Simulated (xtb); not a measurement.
# Frequency calculation of SnBr$_{4}$

System: SnBr$_{4}$, SMILES [Br][Sn]([Br])([Br])[Br].
Method: GFN1-xTB (xtb 6.7.1 later snapshot).

The geometry was optimised with GFN1-xTB.

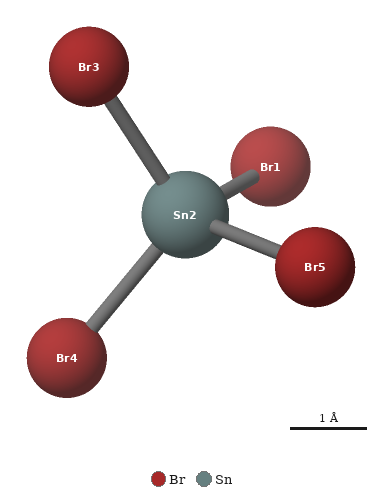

**Figure 1.** The structure (ball-and-stick view, seen at a tilt; atoms are numbered from 1 in the order of the input). Sticks mark near contacts. Bond lengths as drawn: Br–Sn 2.50 Å.

### Input file (struc.tmol)
```
$coord
     -2.152284672381      0.023867240954      4.212501887971  br
     -0.000113383567      0.000113383567     -0.000226767135  sn
      4.001646246985     -2.506381553614      0.288504487447  br
     -2.858891064901     -1.958682230913     -3.220509056110  br
      1.009605079343      4.441045365483     -1.280270552173  br
$end
```

### File input.inp
```
$hess
   step=0.1
$end
```

Machine: 1 thread of Arm Neoverse V1, 24 GiB of memory available, shared host.

Command:
```bash
xtb struc.tmol --chrg 0 --gfn 1 --input input.inp --hess | tee xtb.out
```

### The program's output
```
* xtb version 6.7.1
   ID    Z sym.   atoms
    1   35 br     1, 3-5
    2   50 sn     2

           -------------------------------------------------
          |                Calculation Setup                |
           -------------------------------------------------

          program call               : xtb struc.tmol --chrg 0 --gfn 1 --input input.inp --hess
          coordinate file            : struc.tmol
          omp threads                :                     1

           -------------------------------------------------
          |                 G F N 1 - x T B                 |
           -------------------------------------------------

      * Hamiltonian:
        H0-scaling (s, p, d)           1.850000    2.250000    2.000000
        zeta-weighting                 0.000000
      * Dispersion:
        s8                             2.400000
        a1                             0.630000
        a2                             5.000000
        s9                             0.000000
      * Repulsion:
        kExp                           1.500000
        rExp                           1.000000
      * Coulomb:
        alpha                          2.000000
        third order                    atomic
        anisotropic                    false
      * Halogen bond correction:
        rad-scale                      1.300000
        damping                        0.440000

          ...................................................
          :                      SETUP                      :
          :.................................................:
          :  # basis functions                  50          :
          :  # atomic orbitals                  45          :
          :  # shells                           15          :
          :  # electrons                        32          :
          :  # halogen bonds                     0          :
          :  max. iterations                   250          :
          :  Hamiltonian                  GFN1-xTB          :
          :  restarted?                      false          :
          :  GBSA solvation                  false          :
          :  PC potential                    false          :
          :  electronic temp.          300.0000000     K    :
          :  accuracy                    1.0000000          :
          :  -> integral cutoff          0.2500000E+02      :
          :  -> integral neglect         0.1000000E-07      :
          :  -> SCF convergence          0.1000000E-05 Eh   :
          :  -> wf. convergence          0.2000000E-04 e    :
          :  Broyden damping             0.4000000          :
          :  net charge                          0          :
          :  unpaired electrons                  0          :
          ...................................................

 iter      E             dE          RMSdq      gap      omega  full diag
   1    -17.9532688 -0.179533E+02  0.521E+00    2.29       0.0  T
   2    -18.1361181 -0.182849E+00  0.416E+00    2.39       1.0  T
   3    -18.1885408 -0.524228E-01  0.182E+00    2.35       1.0  T
   4    -18.1903796 -0.183878E-02  0.204E-01    2.34       1.0  T
   5    -18.1907181 -0.338474E-03  0.736E-03    2.34       6.1  T
   6    -18.1907182 -0.179883E-06  0.449E-03    2.34      10.0  T
   7    -18.1907184 -0.136504E-06  0.209E-03    2.34      21.4  T
   8    -18.1907184 -0.328830E-07  0.405E-05    2.34    1104.1  T
   9    -18.1907184 -0.495248E-11  0.202E-05    2.34    2213.4  T

   *** convergence criteria satisfied after 9 iterations ***

         #    Occupation            Energy/Eh            Energy/eV
      -------------------------------------------------------------
         1        2.0000           -0.9342292             -25.4217
       ...           ...                  ...                  ...
        10        2.0000           -0.4586850             -12.4815
        11        2.0000           -0.4537851             -12.3481
        12        2.0000           -0.4537839             -12.3481
        13        2.0000           -0.4537823             -12.3480
        14        2.0000           -0.4506561             -12.2630
        15        2.0000           -0.4506534             -12.2629
        16        2.0000           -0.4506507             -12.2628 (HOMO)
        17                         -0.3645697              -9.9204 (LUMO)
        18                         -0.1983940              -5.3986
        19                         -0.1983828              -5.3983
        20                         -0.1983763              -5.3981
        21                         -0.1278184              -3.4781
       ...                                ...                  ...
        45                          0.8005404              21.7838
      -------------------------------------------------------------
                  HL-Gap            0.0860810 Eh            2.3424 eV
             Fermi-level           -0.4076102 Eh          -11.0916 eV

 SCC (total)                   0 d,  0 h,  0 min,  0.009 sec
 SCC setup                      ...        0 min,  0.000 sec (  0.734%)
 Dispersion                     ...        0 min,  0.000 sec (  0.274%)
 classical contributions        ...        0 min,  0.000 sec (  0.061%)
 integral evaluation            ...        0 min,  0.002 sec ( 24.698%)
 iterations                     ...        0 min,  0.003 sec ( 35.728%)
 molecular gradient             ...        0 min,  0.003 sec ( 36.689%)
 printout                       ...        0 min,  0.000 sec (  1.664%)

         :::::::::::::::::::::::::::::::::::::::::::::::::::::
         ::                     SUMMARY                     ::
         :::::::::::::::::::::::::::::::::::::::::::::::::::::
         :: total energy             -18.169981371597 Eh    ::
         :: gradient norm              0.000021295037 Eh/a0 ::
         :: HOMO-LUMO gap              2.342382947599 eV    ::
         ::.................................................::
         :: SCC energy               -18.190718417785 Eh    ::
         :: -> electrostatic           0.003030708392 Eh    ::
         :: repulsion energy           0.024460356263 Eh    ::
         :: dispersion energy         -0.003723310075 Eh    ::
         :: halogen bond corr.         0.000000000000 Eh    ::
         :: add. restraining           0.000000000000 Eh    ::
         :: total charge              -0.000000000000 e     ::
         :::::::::::::::::::::::::::::::::::::::::::::::::::::

           -------------------------------------------------
          |                Numerical Hessian                |
           -------------------------------------------------
step length          :   0.10000
SCC accuracy         :   0.30000
Hessian scale factor :   1.00000
frozen atoms in %    :   0.00000    0
RMS gradient         :   0.00002
estimated CPU  time      0.00 min

writing file <hessian>, containing the non-mass-weighted Hessian matrix in atomic units (Eₕ/Bohr²).

 projected vibrational frequencies (cm⁻¹)
eigval :       -0.00    -0.00    -0.00     0.00     0.00     0.00
eigval :       51.68    51.93    69.56    69.78    69.81   202.41
eigval :      300.49   300.80   301.01
           -------------------------------------------------
          |                Property Printout                |
           -------------------------------------------------

    * Orbital Energies and Occupations

         #    Occupation            Energy/Eh            Energy/eV
      -------------------------------------------------------------
         1        2.0000           -0.9342290             -25.4217
       ...           ...                  ...                  ...
         4        2.0000           -0.7179536             -19.5365
         5        2.0000           -0.7055931             -19.2002
         6        2.0000           -0.4860003             -13.2247
         7        2.0000           -0.4859973             -13.2247
         8        2.0000           -0.4859928             -13.2245
         9        2.0000           -0.4586853             -12.4815
        10        2.0000           -0.4586850             -12.4815
        11        2.0000           -0.4537852             -12.3481
        12        2.0000           -0.4537840             -12.3481
        13        2.0000           -0.4537824             -12.3480
        14        2.0000           -0.4506562             -12.2630
        15        2.0000           -0.4506535             -12.2629
        16        2.0000           -0.4506508             -12.2628 (HOMO)
        17                         -0.3645698              -9.9204 (LUMO)
        18                         -0.1983940              -5.3986
        19                         -0.1983828              -5.3983
        20                         -0.1983763              -5.3981
        21                         -0.1278185              -3.4781
        22                         -0.1278183              -3.4781
        23                         -0.1101052              -2.9961
        24                         -0.1101048              -2.9961
        25                         -0.1101040              -2.9961
        26                         -0.1018576              -2.7717
        27                         -0.1018544              -2.7716
       ...                                ...                  ...
        45                          0.8005405              21.7838
      -------------------------------------------------------------
                  HL-Gap            0.0860810 Eh            2.3424 eV
             Fermi-level           -0.4076103 Eh          -11.0916 eV

  Mulliken/CM5 charges         n(s)   n(p)   n(d)
     1     -0.06346 -0.05402   1.974  5.108 -0.019
     2      0.25381  0.21608   1.992  1.342  0.412
     3     -0.06346 -0.05403   1.974  5.108 -0.019
     4     -0.06344 -0.05401   1.974  5.108 -0.019
     5     -0.06345 -0.05401   1.974  5.108 -0.019

Wiberg/Mayer (AO) data.
largest (>0.10) Wiberg bond orders for each atom

 ---------------------------------------------------------------------------
     #   Z sym  total        # sym  WBO       # sym  WBO       # sym  WBO
 ---------------------------------------------------------------------------
     1  35      1.229 --     2      0.725     5      0.168     4      0.168
                             3      0.168
     2  50      2.902 --     1      0.725     4      0.725     5      0.725
                             3      0.725
     3  35      1.229 --     2      0.725     5      0.168     4      0.168
                             1      0.168
     4  35      1.229 --     2      0.725     5      0.168     3      0.168
                             1      0.168
     5  35      1.229 --     2      0.725     4      0.168     3      0.168
                             1      0.168
 ---------------------------------------------------------------------------

Topologies differ in total number of bonds
Writing topology from bond orders to xtbtopo.mol

 dipole moment from electron density (au)
     X       Y       Z
  -0.0002   0.0002  -0.0004  total (Debye):    0.001

           -------------------------------------------------
          |               Frequency Printout                |
           -------------------------------------------------
 projected vibrational frequencies (cm⁻¹)
eigval :       -0.00    -0.00    -0.00     0.00     0.00     0.00
eigval :       51.68    51.93    69.56    69.78    69.81   202.41
eigval :      300.49   300.80   301.01
 reduced masses (amu)
    1:     84.55    2:     80.28    3:     85.54    4:     86.92    5:     83.18    6:     81.54
    7:     79.90    8:     79.90    9:     86.62   10:     86.61   11:     86.60   12:     79.90
   13:     95.24   14:     95.23   15:     95.22
 IR intensities (km·mol⁻¹)
    1:      0.00    2:      0.00    3:      0.00    4:      0.00    5:      0.00    6:      0.00
    7:      0.00    8:      0.00    9:      5.94   10:      5.93   11:      5.92   12:      0.00
Molecule has the following symmetry elements: 4*(C3) 3*(C2) 3*(S4) 6*(sigma)
It seems to be the Td point group
   13:     17.45   14:     17.45   15:     17.45
 Raman intensities (Ä⁴*amu⁻¹)
    1:      0.00    2:      0.00    3:      0.00    4:      0.00    5:      0.00    6:      0.00
    7:      0.00    8:      0.00    9:      0.00   10:      0.00   11:      0.00   12:      0.00
   13:      0.00   14:      0.00   15:      0.00
 output can be read by thermo (or use thermo option).
 writing <g98.out> molden fake output.
 recommended (thermochemical) frequency scaling factor: 1.0
           -------------------------------------------------
          |             Thermodynamic Functions             |
           -------------------------------------------------

td  symmetry found (for desy threshold:  0.10E+00) used in thermo

          ...................................................
          :                      SETUP                      :
          :.................................................:
          :  # frequencies                           9      :
          :  # imaginary freq.                       0      :
          :  linear?                             false      :
          :  only rotor calc.                    false      :
          :  symmetry                               td      :
          :  rotational number                      12      :
          :  scaling factor                  1.0000000      :
          :  rotor cutoff                   50.0000000 cm⁻¹ :
          :  imag. cutoff                  -20.0000000 cm⁻¹ :
          :.................................................:

    mode    ω/cm⁻¹     T·S(HO)/kcal·mol⁻¹    T·S(FR)/kcal·mol⁻¹   T·S(vib)
   ------------------------------------------------------------------------
       1     51.68    -1.41685 ( 53.30%)    -1.04670 ( 46.70%)    -1.24397
       2     51.93    -1.41399 ( 53.78%)    -1.04527 ( 46.22%)    -1.24356
       3     69.56    -1.24201 ( 78.93%)    -0.95868 ( 21.07%)    -1.18231
       4     69.78    -1.24014 ( 79.14%)    -0.95774 ( 20.86%)    -1.18124
       5     69.81    -1.23990 ( 79.17%)    -0.95762 ( 20.83%)    -1.18110
       6    202.41    -0.62943 ( 99.63%)    -0.64231 (  0.37%)    -0.62948
   ------------------------------------------------------------------------

   temp. (K)  partition function   enthalpy   heat capacity  entropy
                                   cal/mol     cal/K/mol   cal/K/mol   J/K/mol
 298.15  VIB  0.313E+04             3676.856     15.182     26.582
         ROT  0.311E+06              888.727      2.981     28.112
         INT  0.973E+09             4565.583     18.163     54.694
         TR   0.281E+27             1481.212      4.968     44.123
         TOT                        6046.7959    23.1312    98.8167   413.4492

       T/K    H(0)-H(T)+PV         H(T)/Eh          T*S/Eh         G(T)/Eh
   ------------------------------------------------------------------------
    298.15    0.963618E-02    0.128654E-01    0.469510E-01   -0.340856E-01
   ------------------------------------------------------------------------

         :::::::::::::::::::::::::::::::::::::::::::::::::::::
         ::                  THERMODYNAMIC                  ::
         :::::::::::::::::::::::::::::::::::::::::::::::::::::
         :: total free energy         -18.204066971308 Eh   ::
         ::.................................................::
         :: total energy              -18.169981371598 Eh   ::
         :: zero point energy           0.003229231723 Eh   ::
         :: G(RRHO) w/o ZPVE           -0.037314831433 Eh   ::
         :: G(RRHO) contrib.           -0.034085599709 Eh   ::
         :::::::::::::::::::::::::::::::::::::::::::::::::::::

           -------------------------------------------------
          | TOTAL ENERGY              -18.169981371598 Eh   |
          | TOTAL ENTHALPY            -18.157115957311 Eh   |
          | TOTAL FREE ENERGY         -18.204066971308 Eh   |
          | GRADIENT NORM               0.000021373011 Eh/α |
          | HOMO-LUMO GAP               2.342383232410 eV   |
           -------------------------------------------------

------------------------------------------------------------------------
------------------------------------------------------------------------
 total:
 *  cpu-time:     0 d,  0 h,  0 min,  0.275 sec
 * ratio c/w:     1.000 speedup
 SCF:
 *  cpu-time:     0 d,  0 h,  0 min,  0.009 sec
 * ratio c/w:     1.000 speedup
 analytical hessian:
 *  cpu-time:     0 d,  0 h,  0 min,  0.259 sec
 * ratio c/w:     1.000 speedup
```

### File vibspectrum
```
$vibrational spectrum
#  mode     symmetry     wave number   IR intensity    selection rules
#                         cm**(-1)      (km*mol⁻¹)        IR
     1                      -0.00         0.00000          -
     2                      -0.00         0.00000          -
     3                      -0.00         0.00000          -
     4                       0.00         0.00000          -
     5                       0.00         0.00000          -
     6                       0.00         0.00000          -
     7        a             51.68         0.00066         NO
     8        a             51.93         0.00039         NO
     9        a             69.56         5.94493         YES
    10        a             69.78         5.93344         YES
    11        a             69.81         5.92472         YES
    12        a            202.41         0.00014         NO
    13        a            300.49        17.44947         YES
    14        a            300.80        17.45013         YES
    15        a            301.01        17.44601         YES
$end
```

### Standard error
```
normal termination of xtb
```

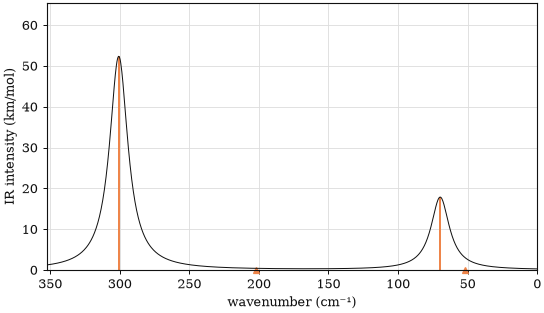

**Figure 2.** Harmonic infrared spectrum, unscaled: sticks (degenerate modes added up, dark ones marked on the axis) with a Lorentzian envelope of 16 cm⁻¹ full width, scaled to the tallest stick. 9 modes from 52 to 301 cm⁻¹, none imaginary. The strongest line is at 301 cm⁻¹ (52 km/mol). All modes, in cm⁻¹ (km/mol): 52 (0.0), 52 (0.0), 70 (5.9), 70 (5.9), 70 (5.9), 202 (0.0), 300 (17.4), 301 (17.5), 301 (17.4).

### Key numbers

```tsv
quantity	value
outcome	converged
electrons treated	32
total energy	−18.169981 hartree
dispersion energy	−0.003723 hartree
basis functions	50
HOMO	−12.26 eV
LUMO	−9.92 eV
zero-point energy	0.003229 hartree
dipole moment	0.00 D
wavenumbers, lowest and highest	52 and 301 cm⁻¹
peak memory	0.072 GiB
```

### Notes

Settings chosen away from the usual ones: method = gfn1-xtb; task = frequencies; x = {"hess_step": 0.1}; geo = {"prev": "A"}. These settings are looser than, or depart from, a standard set-up, so the numbers are not reference values for this system.
